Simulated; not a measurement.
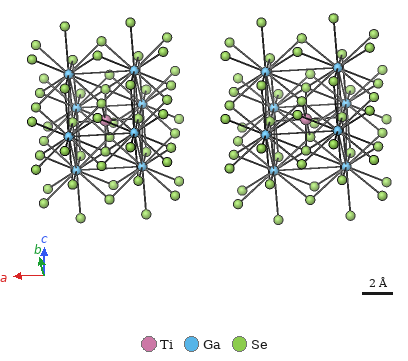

Two geometries of crystalline TiGaSe$_{3}$ (a generated structure, set up in Pmmm) (coarse preliminary run), drawn at one scale. One is the start of a relaxation, the other its converged end. Style: ball-and-stick. Shown: the cell of the calculation, from a free direction.

These are results of DFT PBE, scalar-relativistic, plane waves, PAW, not measurements. Settings: plane-wave cutoff 420 eV; k-point mesh 4 × 4 × 4; occupations gaussian; smearing width 0.1 eV; collinear spin; cell and atoms relaxed; force threshold 0.04 eV/Å; at most 70 steps.

**Which geometry has the lower energy?**

The right one is the relaxed one. The energy falls by 172 meV per atom in 3 accepted moves (4 points after the start). All forces vanish by symmetry, so only the cell relaxes. The pressure goes from 13.77 to 0.06 GPa. At 1 point the geometry stayed and the basis and grid were re-selected for the new cell (energy shift of 0.9 meV per atom at most each time). No atom moves by more than 0.005 Å relative to the cell. The drawn cell changes as follows: a 4.554 → 5.010 Å (+10.0 %), b 4.701 → 5.009 Å (+6.6 %), c 4.949 → 4.997 Å (+1.0 %); the volume changes by +18.4 %. Among the contacts that change: Ga–Se 3.272 → 3.542 Å, Se–Ti 2.277 → 2.505 Å, Ga–Se 3.363 → 3.538 Å, Se–Ti 2.350 → 2.504 Å. Within 0.06 Å the space group is Pmmm at the start and Pm-3m at the end; at a tighter tolerance small leftover displacements or strains of the cell lower it. The program noted that the starting moments weren't kept. The run may lie on a higher electronic state than the lowest, so the end point isn't shown to be the ground-state structure. The run took 81 s on 1 thread of Intel(R) Xeon(R) Gold 6455B (Sapphire Rapids), with other jobs on the host, peak memory 0.61 GiB.
